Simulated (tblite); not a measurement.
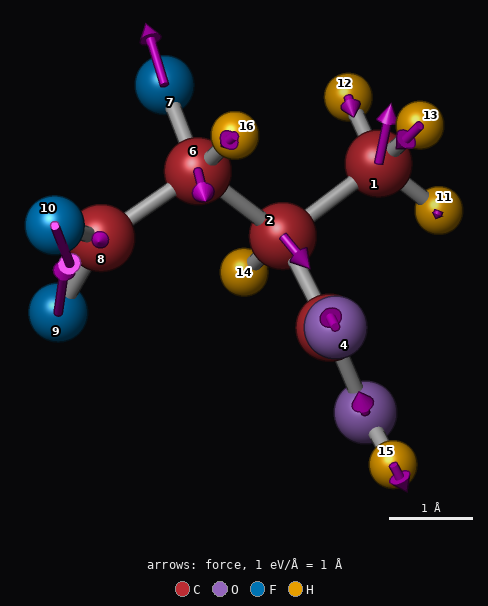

Starting geometry of C$_{5}$H$_{6}$F$_{3}$O$_{2}$ (multiplicity 2) with the computed forces as purple arrows. The picture is a ball-and-stick view, seen at a tilt.

Theory: GFN2-xTB geometry optimisation, gas phase (tblite 0.8.0). 

**What follows when this structure is relaxed?**

It isn't relaxed: the largest force vector, on an F atom, is 1.49 eV/Å. The final displacements have little in common with the starting forces (cosine between the two patterns 0.18). The largest move after the best rigid fit is that of an O atom, 0.59 Å. By element the largest moves are O 0.59 Å, F 0.34 Å, H 0.29 Å, C 0.25 Å. Near-neighbour distances that change, for instance: C–F 1.370 → 1.404 Å, C–F 1.359 → 1.331 Å, C–H 1.107 → 1.088 Å, C–O 1.335 → 1.329 Å. Bond angles that change, for instance: F–C–F 119.1° → 110.5°, C–O–H 104.9° → 110.7°, C–C–C 107.8° → 110.6°. Among other motions, groups turn about C–C by about 25°. The energy falls by 0.193 eV in 103 geometry steps.

Timing: the GFN2-xTB geometry optimisation behind this (16 atoms in its input) took 0.68 s (wall time) on one thread of Arm Neoverse V1, with a peak memory of 0.18 GiB. The host was shared with other jobs, which can slow a run.
